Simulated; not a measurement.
# interstitial Cu in Si: molecular dynamics, part 2 of 3

Purpose: to see whether the interstitial stays in its void or moves on. The start is relaxed first. Runs: 150 steps of 3 fs under a Nosé-Hoover thermostat at 600 K; 200 steps of 2 fs at constant energy, with velocities drawn for 840 K. The host cell (diamond) has 16 atoms, cell charge +1; the extra atom is the last.

DFT PBE, plane waves, PAW, scalar-relativistic, no spin polarisation. The steps go on from the part before.

## 6. Frames and traces

The trajectory, every 8 steps (energies from step 0); msd is the mean square displacement from the start, the centre of mass held:

| time (fs) | T (K) | potential energy change (meV/atom) | conserved energy change (meV/atom) | msd Cu (Å²) | msd Si (Å²) |
| --- | --- | --- | --- | --- | --- |
| 0.0 | 600 | 0.0 | 0.00 | 0.000 | 0.000 |
| 24.0 | 300 | 37.5 | 0.42 | 0.006 | 0.014 |
| 48.0 | 253 | 46.0 | 0.48 | 0.019 | 0.035 |
| 72.0 | 300 | 43.6 | 0.27 | 0.030 | 0.050 |
| 96.0 | 351 | 43.7 | 0.33 | 0.035 | 0.052 |
| 120.0 | 430 | 45.8 | 0.47 | 0.043 | 0.045 |
| 144.0 | 478 | 56.1 | 0.61 | 0.049 | 0.043 |
| 168.0 | 663 | 53.0 | 0.43 | 0.049 | 0.048 |
| 192.0 | 628 | 77.2 | 0.69 | 0.060 | 0.058 |
| 216.0 | 635 | 103.2 | 1.05 | 0.079 | 0.068 |
| 240.0 | 944 | 89.2 | 0.83 | 0.073 | 0.073 |
| 264.0 | 888 | 124.7 | 1.41 | 0.078 | 0.083 |
| 288.0 | 1085 | 119.4 | 1.27 | 0.109 | 0.091 |
| 312.0 | 1235 | 111.4 | 1.30 | 0.117 | 0.107 |
| 336.0 | 1022 | 133.1 | 1.54 | 0.218 | 0.132 |
| 360.0 | 933 | 127.5 | 1.33 | 0.424 | 0.150 |
| 384.0 | 1002 | 96.7 | 0.92 | 0.677 | 0.155 |
| 408.0 | 722 | 108.2 | 1.34 | 1.015 | 0.144 |
| 432.0 | 643 | 89.3 | 1.03 | 1.382 | 0.129 |
| 450.0 | 800 | 52.9 | 0.55 | 1.602 | 0.120 |

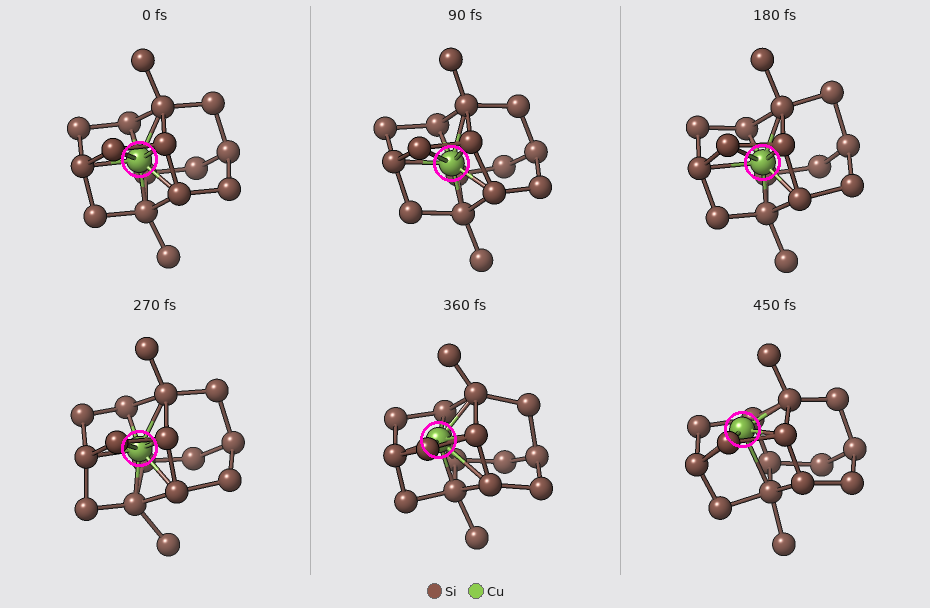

Six frames of the run, seen slightly off an axis. Each atom of the cell is drawn once, at one copy chosen for all pictures, so bonds across the cell's faces may be missing. Atoms are followed across the cell's faces. Sticks are the contacts of the first frame, kept unless stretched by 40 %.

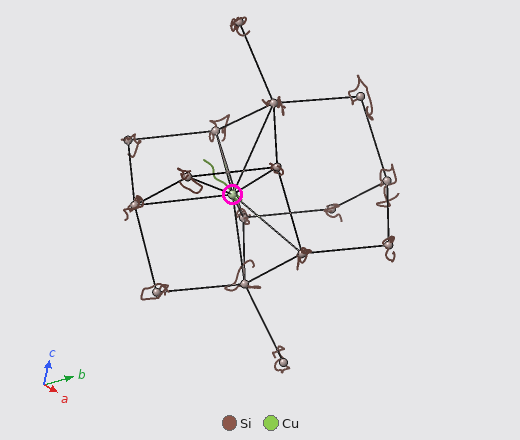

The track of every atom over the whole run, drawn from its starting place (pale balls).

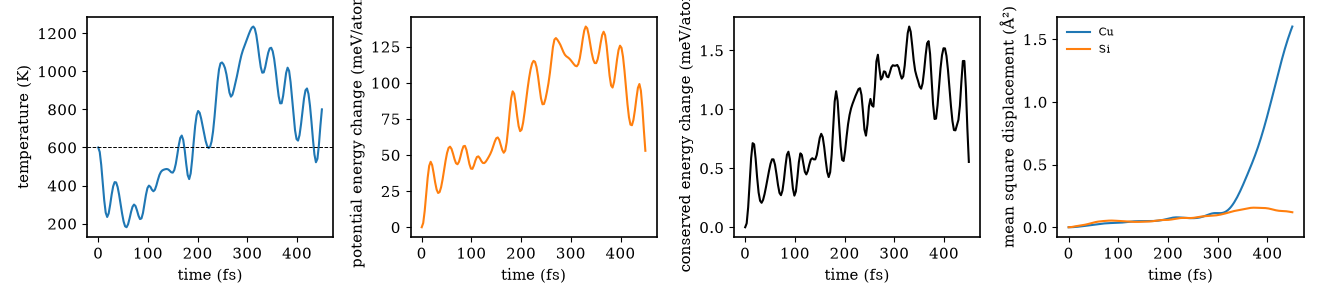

Traces against time; each panel has its own scale. The dashed line is the set temperature.

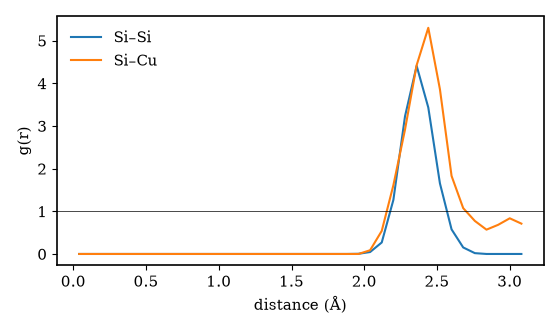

Pair distribution functions over the second half of the run, in bins of 0.08 Å, lightly smoothed, out to 3.1 Å.

First peaks of g(r) (not always the tallest), and, where a minimum follows, the mean number of second-named atoms round a first-named one up to the next minimum:

| pair | peak (Å) | height | minimum (Å) | neighbours |
| --- | --- | --- | --- | --- |
| Si–Si | 2.36 | 4.4 | 2.84 | 4.0 |
| Si–Cu | 2.44 | 5.3 | 2.84 | 0.4 |

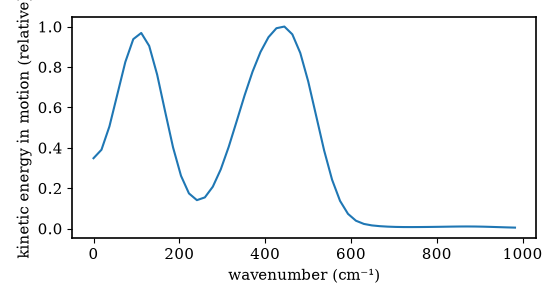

Power spectrum of the mass-weighted velocities; a run of 450 fs resolves no finer than about 150 cm⁻¹.

Maxima of the velocity power spectrum (cm⁻¹, relative height; resolution about 150 cm⁻¹): 110 (97), 440 (100).

## 7. Frames from the trajectory

Positions (Å) and forces (eV/Å):

```xyz
17
Lattice="0.000 5.430 5.430 5.430 0.000 5.430 5.430 5.430 0.000" Properties=species:S:1:pos:R:3:forces:R:3 pbc="T T T" time_fs=75.0 T=293 dE=0.7703
Si   -0.050   -0.067   -0.155    0.178    0.614    0.281
Si    1.285    1.506    1.092   -0.113   -0.028    0.678
Si    2.593    3.037   -0.108    1.263   -1.034    0.120
Si    4.053    4.189    1.431   -0.854   -0.996   -0.712
Si    2.408    0.043    2.612    0.814    0.546   -0.887
Si    4.031    1.225    3.858   -0.130   -0.119   -0.095
Si    5.361    2.572    2.465    0.242    0.011    0.356
Si    6.572    4.013    3.848   -0.264    0.315    0.359
Si    0.050    2.964    2.646    0.278   -0.422    0.393
Si    1.475    3.878    4.367   -0.352   -0.149   -1.000
Si    2.702    5.363    2.999    0.116    0.045    0.627
Si    4.191    6.934    4.200   -1.000    0.773   -0.210
Si    3.018    2.547    5.495   -0.149    0.294    0.220
Si    4.035    4.276    6.769    0.118   -0.058    0.061
Si    5.533    5.475    5.375   -0.004   -0.097    0.342
Si    6.990    6.659    6.857   -0.623   -0.114   -0.440
Cu    9.702    6.527    7.191    0.480    0.416   -0.094
17
Lattice="0.000 5.430 5.430 5.430 0.000 5.430 5.430 5.430 0.000" Properties=species:S:1:pos:R:3:forces:R:3 pbc="T T T" time_fs=150.0 T=468 dE=1.0470
Si   -0.158   -0.011   -0.029   -0.278    0.258   -0.037
Si    1.270    1.498    1.243    0.141   -0.136    0.407
Si    2.408    2.887   -0.206    2.254   -0.574    0.438
Si    3.986    3.979    1.452   -0.500   -0.774   -1.283
Si    2.744    0.054    2.464    0.872    1.234   -1.000
Si    4.049    1.372    3.954    0.120   -0.123   -0.338
Si    5.526    2.758    2.714   -0.312   -0.634   -0.403
Si    6.811    4.346    3.786   -1.035   -0.567    1.162
Si   -0.035    2.919    2.722    0.605   -0.420    0.219
Si    1.299    4.056    4.341    0.019   -0.496   -0.885
Si    2.695    5.246    2.909   -0.064    0.218    0.428
Si    4.165    6.790    4.093   -2.008    1.784    0.229
Si    2.717    2.607    5.422    0.720   -0.056    0.512
Si    4.163    4.089    6.596   -0.579    0.296    0.046
Si    5.507    5.553    5.353    1.155   -0.535    0.924
Si    6.968    6.693    6.937   -1.121    0.201   -0.472
Cu    9.761    6.429    7.191    0.010    0.324    0.053
17
Lattice="0.000 5.430 5.430 5.430 0.000 5.430 5.430 5.430 0.000" Properties=species:S:1:pos:R:3:forces:R:3 pbc="T T T" time_fs=225.0 T=603 dE=1.9576
Si    0.086    0.027   -0.126   -0.846   -0.492   -0.986
Si    1.304    1.304    1.324    0.919    0.147    0.580
Si    2.432    2.704   -0.080    2.296    0.686   -0.514
Si    4.064    4.148    1.289   -0.467   -1.837   -0.602
Si    2.974    0.121    2.575    0.566    1.268   -0.747
Si    4.098    1.564    4.085    0.686    0.056    0.068
Si    5.511    3.120    2.889   -0.635   -1.131   -0.912
Si    7.102    4.453    3.969   -1.869   -1.359    1.437
Si   -0.049    2.646    2.799    0.292    0.029   -0.010
Si    1.381    3.897    4.008    0.144    0.611    1.294
Si    2.432    5.328    2.576   -0.089    0.326   -0.306
Si    3.940    6.569    3.953   -2.205    1.886    1.580
Si    2.647    2.726    5.574    0.535   -0.429    0.074
Si    4.266    4.031    6.780   -0.966    0.230   -0.684
Si    5.322    5.445    5.249    1.947   -0.236    1.336
Si    6.530    6.883    6.841   -0.227    0.193   -0.187
Cu    9.793    6.371    7.212   -0.083    0.053   -1.419
17
Lattice="0.000 5.430 5.430 5.430 0.000 5.430 5.430 5.430 0.000" Properties=species:S:1:pos:R:3:forces:R:3 pbc="T T T" time_fs=300.0 T=1174 dE=1.9645
Si    0.304   -0.098   -0.159    0.757    0.068   -0.848
Si    1.448    1.396    1.393    0.193   -0.525    0.115
Si    2.577    2.761   -0.092    1.044    0.646   -0.372
Si    4.130    4.316    1.185   -1.359   -3.952   -0.170
Si    2.558    0.113    3.127    0.910    1.170   -1.700
Si    4.239    1.385    4.125   -0.133   -0.252    0.710
Si    5.292    2.848    2.696   -0.177    0.118   -1.538
Si    6.547    4.153    4.032   -0.514   -0.795    2.416
Si    0.001    2.585    2.930    0.242    0.406   -0.415
Si    1.652    3.885    3.930    0.262   -0.093    1.188
Si    2.426    5.549    2.497    0.075   -0.126   -0.598
Si    3.929    6.567    3.922   -1.183    1.355    1.437
Si    3.008    2.756    5.694   -0.545    0.749   -0.445
Si    4.089    4.227    7.336   -0.373   -0.402   -1.124
Si    5.077    5.403    5.514    1.457   -0.019    0.332
Si    6.598    7.029    6.562   -0.603   -0.739    0.450
Cu    9.867    6.411    6.776   -0.054    2.391    0.565
17
Lattice="0.000 5.430 5.430 5.430 0.000 5.430 5.430 5.430 0.000" Properties=species:S:1:pos:R:3:forces:R:3 pbc="T T T" time_fs=375.0 T=933 dE=1.9580
Si    0.081   -0.337   -0.005    2.653    1.279   -0.737
Si    1.466    1.274    1.435   -0.687   -0.213    0.330
Si    2.410    2.709   -0.145    0.276    0.033   -0.456
Si    4.168    3.789    1.114   -1.552   -1.774    0.817
Si    2.369   -0.050    3.218   -0.227   -0.086   -1.047
Si    4.187    1.061    4.180   -1.721   -0.162    1.000
Si    5.235    2.307    2.675    0.792    1.661   -0.933
Si    6.066    4.007    4.089    1.097    0.195    1.443
Si    0.069    2.857    2.903    0.325    0.051   -0.287
Si    1.771    4.168    3.932   -0.644   -0.836    0.829
Si    3.143    5.378    2.460   -0.927    0.259    0.283
Si    4.054    6.828    4.043   -0.185    0.678    0.759
Si    2.741    2.709    5.601    0.323    1.669   -1.267
Si    3.868    4.228    7.193    0.149   -0.536   -0.277
Si    5.116    5.628    5.765    0.596   -0.917   -0.837
Si    6.937    6.763    6.835   -1.080   -1.286    0.394
Cu    9.953    7.100    6.510    0.811   -0.013   -0.014
17
Lattice="0.000 5.430 5.430 5.430 0.000 5.430 5.430 5.430 0.000" Properties=species:S:1:pos:R:3:forces:R:3 pbc="T T T" time_fs=450.0 T=800 dE=0.8993
Si   -0.104   -0.184    0.140    1.155    0.896   -0.895
Si    1.425    1.277    1.602   -1.393   -0.860    0.579
Si    2.574    2.477    0.138    0.690    0.971   -0.734
Si    4.120    3.773    1.331   -0.277   -0.488    1.075
Si    2.556   -0.344    2.846   -0.463    0.018    0.633
Si    3.794    1.161    4.158   -0.378   -0.514    0.562
Si    5.253    2.342    2.893    0.737    1.179   -0.353
Si    6.588    3.798    4.284   -0.646    0.445   -0.259
Si    0.055    2.866    2.845    0.061   -0.257    0.097
Si    1.493    4.263    4.060   -0.180    0.119    0.189
Si    3.095    5.413    2.672   -1.030    0.119    0.365
Si    4.147    6.907    4.205    0.138   -0.447   -0.616
Si    2.364    2.608    5.515    0.703    0.240   -0.777
Si    3.897    4.060    6.713   -0.479    0.191    0.975
Si    5.290    5.423    5.588    1.173   -0.160   -0.887
Si    6.766    6.606    6.975   -0.067   -0.421    0.345
Cu   10.115    7.485    6.214    0.254   -1.032   -0.298
```

On run 1: Against a set 600 K the second half averages 925 K with a spread of 182 K (in equilibrium 17 atoms would scatter by about 122 K, over a far longer run). The conserved energy strays from its start by at most 1.70 meV/atom, 2.0 % of the mean kinetic energy, fair for a step of 3 fs. The atom that moves most swings out by 1.27 Å (the median distance to the nearest neighbour, bonds to H left out, is 2.34 Å), and none ends a neighbour distance from its start. The interstitial Cu17 strays up to 1.44 Å from where this run began and ends 1.44 Å from it (the host's drift taken out).

## 8. Run 2

200 steps of 2 fs at constant energy, with velocities drawn for 840 K, starting from the last frame of an earlier run, with new velocities.

The input, input.yaml:

```yaml
crystal:
  lattice:
    - [0.0, 5.43, 5.43]
    - [5.43, 0.0, 5.43]
    - [5.43, 5.43, 0.0]
  atoms:
    - { symbol: Si, position: [0.00544183, 0.02028551, -0.03937929] }
    - { symbol: Si, position: [0.13386199, 0.16119382, 0.10129845] }
    - { symbol: Si, position: [0.00382016, 0.02162671, 0.45233695] }
    - { symbol: Si, position: [0.0905939, 0.15456471, 0.60427724] }
    - { symbol: Si, position: [-0.00499577, 0.52904536, -0.05838953] }
    - { symbol: Si, position: [0.14048209, 0.62532618, 0.07341914] }
    - { symbol: Si, position: [-0.00170376, 0.53443487, 0.43302693] }
    - { symbol: Si, position: [0.13757243, 0.6513956, 0.56180533] }
    - { symbol: Si, position: [0.52085509, 0.00302022, 0.00703908] }
    - { symbol: Si, position: [0.62891374, 0.11871904, 0.15620192] }
    - { symbol: Si, position: [0.45957974, 0.03249243, 0.53738937] }
    - { symbol: Si, position: [0.64138102, 0.13302565, 0.63066367] }
    - { symbol: Si, position: [0.53036429, 0.48534673, -0.05000173] }
    - { symbol: Si, position: [0.63316228, 0.60307363, 0.11454275] }
    - { symbol: Si, position: [0.52675775, 0.50233454, 0.47193745] }
    - { symbol: Si, position: [0.62752526, 0.65707796, 0.58898539] }
    - { symbol: Cu, position: [0.32995656, 0.81434928, 1.04851765] }
total_charge: 1
basis:
  ecutwfc: 420.0
kpoints:
  mp_grid: { grid: [2, 2, 2] }
hamiltonian:
  xc: pbe
  pseudopotentials: { kind: paw, paw: { folder: soft_1 } }
scf:
  occupations: { method: fermi_dirac, width: 0.05 }
  lower_state_search: "off"
md:
  timestep: 2
  n_steps: 200
  ensemble: nve
  temperature: 840.0
  initial_velocities: maxwell_boltzmann
  seed: 505649
```

Run with:

```console
> dft run input.yaml --threads 1 --pin off --max-ram 3072MiB --backend cpu --events-out ev --progress --plain --runs-dir out
```

Output (excerpt; [...] marks lines left out):

```text
Warning: md: disabling space-group detection — thermal motion breaks the input geometry's symmetry, so no spatial operation reduces the k-mesh or symmetrises the density; time reversal is kept, so that k and −k are solved as one point where they differ and the mesh holds both, and exact [...]
Warning: RAYON_NUM_THREADS=1 ignored (pool sized by the plan → 1); use --threads N
[...]
Pseudopotentials: kind: paw
Pseudopotential: Si, paw, valence charge 4, recommended cutoff 420 eV (normal), <dir>
Pseudopotential: Cu, paw, valence charge 19, recommended cutoff 420 eV (normal), <dir>
Functional definition: PBE
[...]
md step    12: t =    24.00 fs  T =   536.8 K  F+E_penalty+E_count = -16801.03504953 eV  E_kin = 1.110178 eV  conserved = -16799.92487187 eV  (4 SCF iters)
[...]
md step    18: t =    36.00 fs  T =   702.5 K  F+E_penalty+E_count = -16801.38011917 eV  E_kin = 1.452915 eV  conserved = -16799.92720368 eV  (3 SCF iters)
[...]
md step    24: t =    48.00 fs  T =   651.2 K  F+E_penalty+E_count = -16801.27309804 eV  E_kin = 1.346879 eV  conserved = -16799.92621873 eV  (4 SCF iters)
md step    25: t =    50.00 fs  T =   630.4 K  F+E_penalty+E_count = -16801.22972964 eV  E_kin = 1.303819 eV  conserved = -16799.92591108 eV  (5 SCF iters)
```

## 9. More of the same log: dynamics from the last frame of the run before

Output, continued (excerpt; [...] marks lines left out):

```text
md step    26: t =    52.00 fs  T =   612.0 K  F+E_penalty+E_count = -16801.19131285 eV  E_kin = 1.265709 eV  conserved = -16799.92560393 eV  (4 SCF iters)
[...]
md step    39: t =    78.00 fs  T =   708.4 K  F+E_penalty+E_count = -16801.39186988 eV  E_kin = 1.465100 eV  conserved = -16799.92676940 eV  (4 SCF iters)
[...]
  atom   5  Si     1.13068450    -0.46831707    -0.22415596
  atom   6  Si    -0.26332119     1.03341731     0.64339707
  atom   7  Si     0.60320497     1.14367909    -0.02501491
  atom   8  Si    -1.81576911    -0.84234629     0.81067023
[...]
--- Band table (eV; the first three rows and the last of 8) ---
[...]
--- MD trajectory: 200 steps, t = 0.0 → 400.0 fs ---
  final state: T = 428.2 K   F+E_penalty+E_count = -16800.80995292 eV   E_kin = 0.885567 eV
  conserved energy: peak-to-peak 5.995e-3 eV (3.527e-4 eV/atom) over 400.0 fs
```

Wall time 15 min (1 thread of Arm Neoverse V2, shared host); peak memory 0.66 GiB.

## 10. Frames and traces

The trajectory, every 8 steps (energies from step 0); msd is the mean square displacement from the start, the centre of mass held:

| time (fs) | T (K) | potential energy change (meV/atom) | total energy change (meV/atom) | msd Cu (Å²) | msd Si (Å²) |
| --- | --- | --- | --- | --- | --- |
| 0.0 | 840 | 0.0 | 0.00 | 0.000 | 0.000 |
| 16.0 | 555 | 35.0 | 0.29 | 0.009 | 0.014 |
| 32.0 | 661 | 21.9 | 0.13 | 0.040 | 0.033 |
| 48.0 | 651 | 23.1 | 0.17 | 0.084 | 0.049 |
| 64.0 | 643 | 24.1 | 0.19 | 0.113 | 0.067 |
| 80.0 | 692 | 18.1 | 0.16 | 0.119 | 0.096 |
| 96.0 | 666 | 21.4 | 0.17 | 0.131 | 0.135 |
| 112.0 | 601 | 29.3 | 0.21 | 0.168 | 0.170 |
| 128.0 | 625 | 26.3 | 0.16 | 0.236 | 0.184 |
| 144.0 | 567 | 33.5 | 0.20 | 0.320 | 0.183 |
| 160.0 | 673 | 20.5 | 0.19 | 0.414 | 0.170 |
| 176.0 | 692 | 18.1 | 0.14 | 0.524 | 0.156 |
| 192.0 | 688 | 18.7 | 0.18 | 0.659 | 0.140 |
| 208.0 | 769 | 8.8 | 0.16 | 0.816 | 0.125 |
| 224.0 | 563 | 33.9 | 0.27 | 0.953 | 0.121 |
| 240.0 | 784 | 6.9 | 0.08 | 1.065 | 0.121 |
| 256.0 | 571 | 33.0 | 0.26 | 1.210 | 0.130 |
| 272.0 | 598 | 29.6 | 0.13 | 1.410 | 0.135 |
| 288.0 | 560 | 34.3 | 0.22 | 1.620 | 0.141 |
| 304.0 | 718 | 15.0 | 0.13 | 1.724 | 0.155 |
| 320.0 | 537 | 37.2 | 0.31 | 1.702 | 0.181 |
| 336.0 | 865 | -3.0 | 0.02 | 1.690 | 0.201 |
| 352.0 | 545 | 36.2 | 0.28 | 1.730 | 0.227 |
| 368.0 | 548 | 35.7 | 0.20 | 1.754 | 0.249 |
| 384.0 | 612 | 27.8 | 0.09 | 1.747 | 0.264 |
| 400.0 | 428 | 50.4 | 0.28 | 1.770 | 0.268 |

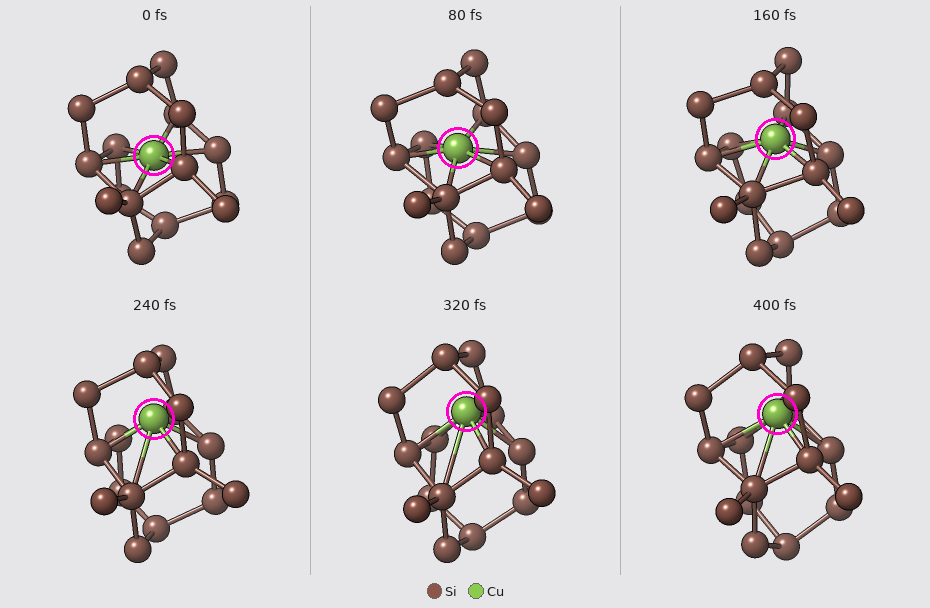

The system at six times, viewed from a free direction. Each atom of the cell is drawn once, at one copy chosen for all pictures, so bonds across the cell's faces may be missing. Atoms are followed across the cell's faces. Sticks are the contacts of the first frame, kept unless stretched by 40 %.

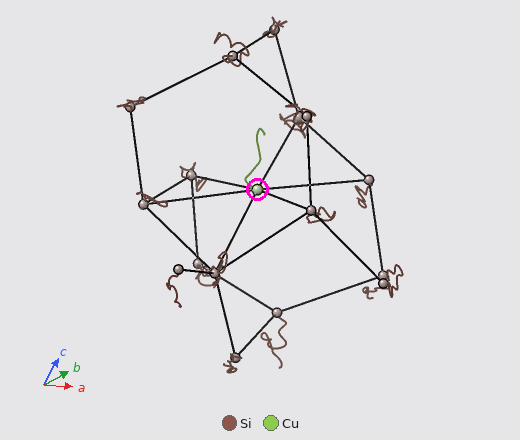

The track of every atom over the whole run, drawn from its starting place (pale balls).

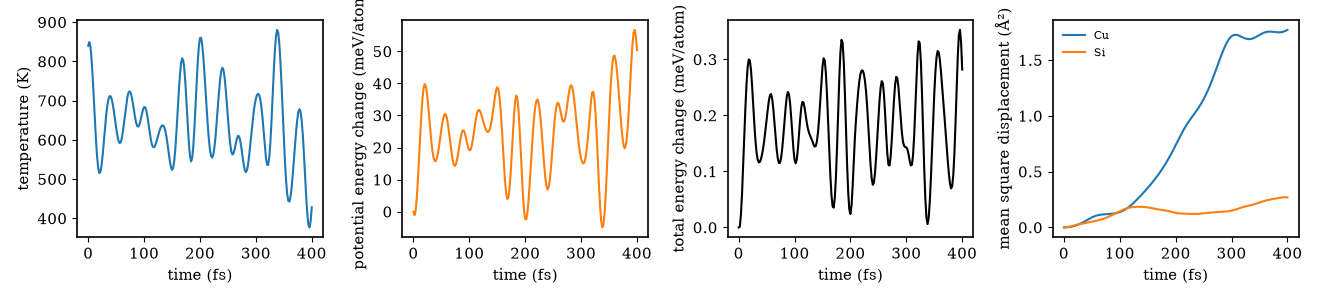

Traces against time; each panel has its own scale.

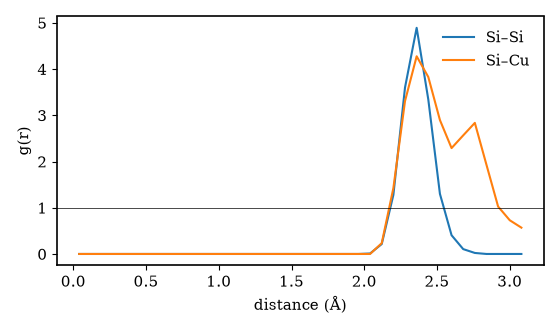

Pair distribution functions over the second half of the run, in bins of 0.08 Å, lightly smoothed, out to 3.1 Å.

First peaks of g(r) (not always the tallest), and, where a minimum follows, the mean number of second-named atoms round a first-named one up to the next minimum:

| pair | peak (Å) | height | minimum (Å) | neighbours |
| --- | --- | --- | --- | --- |
| Si–Si | 2.36 | 4.9 | 2.84 | 4.0 |
| Si–Cu | 2.36 | 4.3 | - | - |

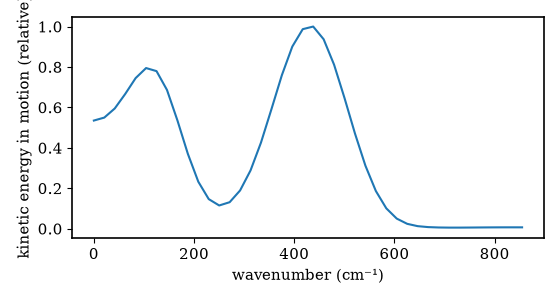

Power spectrum of the mass-weighted velocities; a run of 400 fs resolves no finer than about 170 cm⁻¹.

Maxima of the velocity power spectrum (cm⁻¹, relative height; resolution about 170 cm⁻¹): 100 (79), 440 (100).

[end of part 2 of 3]
